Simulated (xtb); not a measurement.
**Frequency calculation of CH4FGeO2 (part 1 of 2)**

System: CH4FGeO2, multiplicity 2.
Method: GFN1-xTB (xtb 6.7.1 later snapshot).

The geometry was optimised with GFN1-xTB.

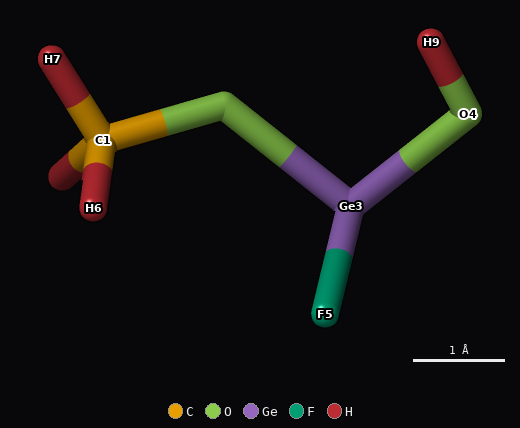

The structure (stick view, seen at a tilt; atoms are numbered from 1 in the order of the input). Sticks mark near contacts. Bond lengths as drawn: C–H 1.09 to 1.10 Å, C–O 1.41 Å, F–Ge 1.79 Å, Ge–O 1.78 to 1.80 Å and H–O 0.96 Å.

Input file (struc.xyz):
```
9

C      0.756870     0.790121     0.982091
O      0.020009    -0.326624     0.538748
Ge     0.059822    -1.032380    -1.122018
O     -1.583535    -1.710561    -1.204679
F     -0.049812     0.430834    -2.145643
H      0.666029     1.643129     0.300074
H      0.359689     1.079643     1.960583
H      1.821065     0.552037     1.105981
H     -2.050125    -1.426200    -0.415157
```

File input.inp:
```
$hess
   step=0.001
$end
```

Run as:
```bash
xtb --input input.inp --gfn1 --hess --chrg 0 --uhf 1 -- struc.xyz > run.log 2> xtb.err
```

The program's output:
```
* xtb version 6.7.1
   ID    Z sym.   atoms
    1    6 C      1
    2    8 O      2, 4
    3   32 Ge     3
    4    9 F      5
    5    1 H      6-9

           -------------------------------------------------
          |                Calculation Setup                |
           -------------------------------------------------

          program call               : xtb --input input.inp --gfn1 --hess --chrg 0 --uhf 1 -- struc.xyz
          coordinate file            : struc.xyz
          omp threads                :                     1

########################################################################
[WARNING] Please study the warnings concerning your input carefully
-1- prog_main_parseArguments: The use of '--gfn1' is discouraged, please use '--gfn 1' next time
########################################################################

           -------------------------------------------------
          |                 G F N 1 - x T B                 |
           -------------------------------------------------

      * Hamiltonian:
        H0-scaling (s, p, d)           1.850000    2.250000    2.000000
        zeta-weighting                 0.000000
      * Dispersion:
        s8                             2.400000
        a1                             0.630000
        a2                             5.000000
        s9                             0.000000
      * Repulsion:
        kExp                           1.500000
        rExp                           1.000000
      * Coulomb:
        alpha                          2.000000
        third order                    atomic
        anisotropic                    false
      * Halogen bond correction:
        rad-scale                      1.300000
        damping                        0.440000

          ...................................................
          :                      SETUP                      :
          :.................................................:
          :  # basis functions                  34          :
          :  # atomic orbitals                  33          :
          :  # shells                           19          :
          :  # electrons                        31          :
          :  # halogen bonds                     0          :
          :  max. iterations                   250          :
          :  Hamiltonian                  GFN1-xTB          :
          :  restarted?                      false          :
          :  GBSA solvation                  false          :
          :  PC potential                    false          :
          :  electronic temp.          300.0000000     K    :
          :  accuracy                    1.0000000          :
          :  -> integral cutoff          0.2500000E+02      :
          :  -> integral neglect         0.1000000E-07      :
          :  -> SCF convergence          0.1000000E-05 Eh   :
          :  -> wf. convergence          0.2000000E-04 e    :
          :  Broyden damping             0.4000000          :
          :  net charge                          0          :
          :  unpaired electrons                  1          :
          ...................................................

 iter      E             dE          RMSdq      gap      omega  full diag
   1    -20.5167929 -0.205168E+02  0.618E+00    5.53       0.0  T
   2    -20.5306028 -0.138098E-01  0.379E+00    5.93       1.0  T
   3    -20.2215512  0.309052E+00  0.348E+00    4.62       1.0  T
   4    -20.5402781 -0.318727E+00  0.761E-01    5.89       1.0  T
   5    -20.5498167 -0.953860E-02  0.112E-01    5.77       1.0  T
   6    -20.5498895 -0.727767E-04  0.740E-02    5.77       1.0  T
   7    -20.5499722 -0.826993E-04  0.155E-02    5.76       2.2  T
   8    -20.5499729 -0.708930E-06  0.699E-03    5.76       4.8  T
   9    -20.5499733 -0.464789E-06  0.271E-03    5.76      12.3  T
  10    -20.5499735 -0.132810E-06  0.743E-04    5.76      44.8  T
  11    -20.5499735 -0.871078E-08  0.278E-04    5.76     120.1  T
  12    -20.5499735 -0.144796E-08  0.228E-05    5.76    1459.0  T
  13    -20.5499735 -0.100506E-10  0.125E-06    5.76   26695.5  T

   *** convergence criteria satisfied after 13 iterations ***

         #    Occupation            Energy/Eh            Energy/eV
      -------------------------------------------------------------
         1        2.0000           -0.7892942             -21.4778
       ...           ...                  ...                  ...
        10        2.0000           -0.5230240             -14.2322
        11        2.0000           -0.5184415             -14.1075
        12        2.0000           -0.5032996             -13.6955
        13        2.0000           -0.4939002             -13.4397
        14        2.0000           -0.4798896             -13.0585
        15        2.0000           -0.4663169             -12.6891
        16        1.0000           -0.3970552             -10.8044 (HOMO)
        17                         -0.1855031              -5.0478 (LUMO)
        18                         -0.1704051              -4.6370
        19                         -0.1583697              -4.3095
        20                         -0.1455985              -3.9619
        21                         -0.1354422              -3.6856
       ...                                ...                  ...
        33                          0.4615162              12.5585
      -------------------------------------------------------------
                  HL-Gap            0.2115521 Eh            5.7566 eV
             Fermi-level           -0.3614826 Eh           -9.8364 eV

 SCC (total)                   0 d,  0 h,  0 min,  0.010 sec
 SCC setup                      ...        0 min,  0.000 sec (  0.901%)
 Dispersion                     ...        0 min,  0.000 sec (  0.389%)
 classical contributions        ...        0 min,  0.000 sec (  0.084%)
 integral evaluation            ...        0 min,  0.002 sec ( 20.239%)
 iterations                     ...        0 min,  0.004 sec ( 38.747%)
 molecular gradient             ...        0 min,  0.004 sec ( 38.143%)
 printout                       ...        0 min,  0.000 sec (  1.352%)

         :::::::::::::::::::::::::::::::::::::::::::::::::::::
         ::                     SUMMARY                     ::
         :::::::::::::::::::::::::::::::::::::::::::::::::::::
         :: total energy             -20.466923536936 Eh    ::
         :: gradient norm              0.000058919394 Eh/a0 ::
         :: HOMO-LUMO gap              5.756626408660 eV    ::
         ::.................................................::
         :: SCC energy               -20.549973490746 Eh    ::
         :: -> electrostatic           0.111644489698 Eh    ::
         :: repulsion energy           0.085379977554 Eh    ::
         :: dispersion energy         -0.002330023744 Eh    ::
         :: halogen bond corr.         0.000000000000 Eh    ::
         :: add. restraining           0.000000000000 Eh    ::
         :: total charge              -0.000000000000 e     ::
         :::::::::::::::::::::::::::::::::::::::::::::::::::::

           -------------------------------------------------
          |                Numerical Hessian                |
           -------------------------------------------------
step length          :   0.00100
SCC accuracy         :   0.30000
Hessian scale factor :   1.00000
frozen atoms in %    :   0.00000    0
RMS gradient         :   0.00006
estimated CPU  time      0.01 min

writing file <hessian>, containing the non-mass-weighted Hessian matrix in atomic units (Eₕ/Bohr²).

 projected vibrational frequencies (cm⁻¹)
eigval :       -0.00    -0.00    -0.00     0.00     0.00     0.00
eigval :       62.42   100.38   126.74   171.40   195.12   244.54
eigval :      262.28   406.95   456.55   550.83   690.27  1088.11
eigval :     1169.66  1179.36  1430.26  1457.06  1468.21  2961.59
eigval :     2983.67  3011.47  3657.05
           -------------------------------------------------
          |                Property Printout                |
           -------------------------------------------------

    * Orbital Energies and Occupations

         #    Occupation            Energy/Eh            Energy/eV
      -------------------------------------------------------------
         1        2.0000           -0.7892942             -21.4778
       ...           ...                  ...                  ...
         4        2.0000           -0.6636213             -18.0581
         5        2.0000           -0.6221472             -16.9295
         6        2.0000           -0.5896080             -16.0441
         7        2.0000           -0.5765477             -15.6887
         8        2.0000           -0.5729245             -15.5901
         9        2.0000           -0.5443868             -14.8135
        10        2.0000           -0.5230240             -14.2322
        11        2.0000           -0.5184415             -14.1075
        12        2.0000           -0.5032995             -13.6955
        13        2.0000           -0.4939002             -13.4397
        14        2.0000           -0.4798896             -13.0585
        15        2.0000           -0.4663169             -12.6891
        16        1.0000           -0.3970552             -10.8044 (HOMO)
        17                         -0.1855031              -5.0478 (LUMO)
        18                         -0.1704050              -4.6370
        19                         -0.1583697              -4.3095
        20                         -0.1455985              -3.9619
        21                         -0.1354422              -3.6856
        22                         -0.1057302              -2.8771
        23                         -0.0842425              -2.2924
        24                         -0.0672287              -1.8294
        25                         -0.0313766              -0.8538
        26                         -0.0117398              -0.3195
        27                          0.0637724               1.7353
       ...                                ...                  ...
        33                          0.4615161              12.5585
      -------------------------------------------------------------
                  HL-Gap            0.2115521 Eh            5.7566 eV
             Fermi-level           -0.3614826 Eh           -9.8364 eV
```

Cost: the xtb run behind this (9 atoms in its input) took 0.45 s on one thread of Arm Neoverse N1. The host was shared with other jobs, which can slow a run.
